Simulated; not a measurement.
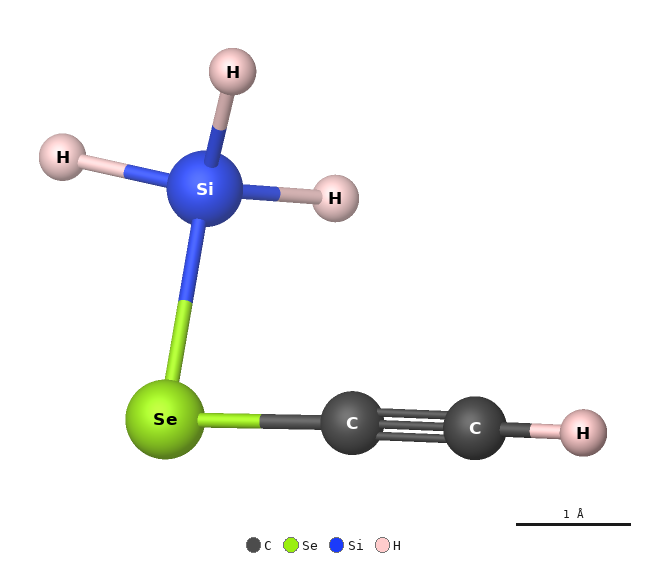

The picture shows the input geometry.

Input file:

```yaml
crystal:
  periodic: [false, false, false]
  atoms:
    - {symbol: C, position_ang: [1.822351, 1.309123, -0.895659]}
    - {symbol: C, position_ang: [1.425727, 0.584947, -0.019288]}
    - {symbol: Se, position_ang: [0.860799, -0.510014, 1.328156]}
    - {symbol: Si, position_ang: [-1.227500, -0.793333, 0.422143]}
    - {symbol: H, position_ang: [2.174920, 1.949554, -1.669549]}
    - {symbol: H, position_ang: [-1.915793, 0.514770, 0.323460]}
    - {symbol: H, position_ang: [-1.115747, -1.420965, -0.915092]}
    - {symbol: H, position_ang: [-1.932757, -1.691283, 1.370029]}
basis:
  gaussian: {orbitals: def2-SVP}
hamiltonian: {xc: {name: PBE}, dispersion: d3bj}
md: {timestep: 0.5 fs, n_steps: 50, ensemble: nvt_nose_hoover, temperature: 1000, initial_velocities: maxwell_boltzmann, seed: 390}
```

It was started with:

```sh
dft run in.yaml --threads 2 --pin off --events-out ev --progress --plain --max-ram 4352MiB
```

Output (its end):

```
mean field -75335.30429667 eV, -2768.5213687995 hartree, gradient 1.0e-5 eV, S^2 0.000000; 1 other end points of the search recorded, 0 dependent functions left out
the calculation of the forces begins
reference -75335.30432987 eV, -2768.5213700193 hartree; 32, 32 occupied and 66, 66 virtual orbitals, 1090 factors
md step    50: t =    25.00 fs  T =   589.7 K  F+E_penalty+E_count = -75335.49692613 eV  E_kin = 0.457326 eV  conserved = -75335.04827993 eV  (28 SCF iters)
Total energy: -75335.49695932 eV, -2768.5284490212 hartree
Atom 0 at     1.897998     1.313107    -0.965932 Å, force    -0.636962    -0.753972     1.035592 eV/Å
Atom 1 at     1.401463     0.527941    -0.118013 Å, force     1.080879     1.412405    -0.769817 eV/Å
Atom 2 at     0.870416    -0.501179     1.361656 Å, force    -0.166827     0.475356    -1.102222 eV/Å
Atom 3 at    -1.287949    -0.801746     0.406276 Å, force     0.669146     0.667687    -0.463231 eV/Å
Atom 4 at     2.294672     2.081163    -1.672308 Å, force    -0.440820    -0.927494     0.654697 eV/Å
Atom 5 at    -2.285904     0.246015     1.021021 Å, force     0.482216    -0.888629    -0.440512 eV/Å
Atom 6 at    -0.986402    -0.530732    -1.120845 Å, force    -0.506791    -0.276510     1.134879 eV/Å
Atom 7 at    -1.493191    -2.270349     0.712268 Å, force    -0.480841     0.291157    -0.049386 eV/Å
Dipole moment:    -0.330812    -0.052362    -0.030016 e Å
```

Self-consistency was reached.

Timing: the run behind this (8 atoms in its input) took 62 s (wall time) on 2 threads of Arm Neoverse V2. The host was shared, and the program was a development build.
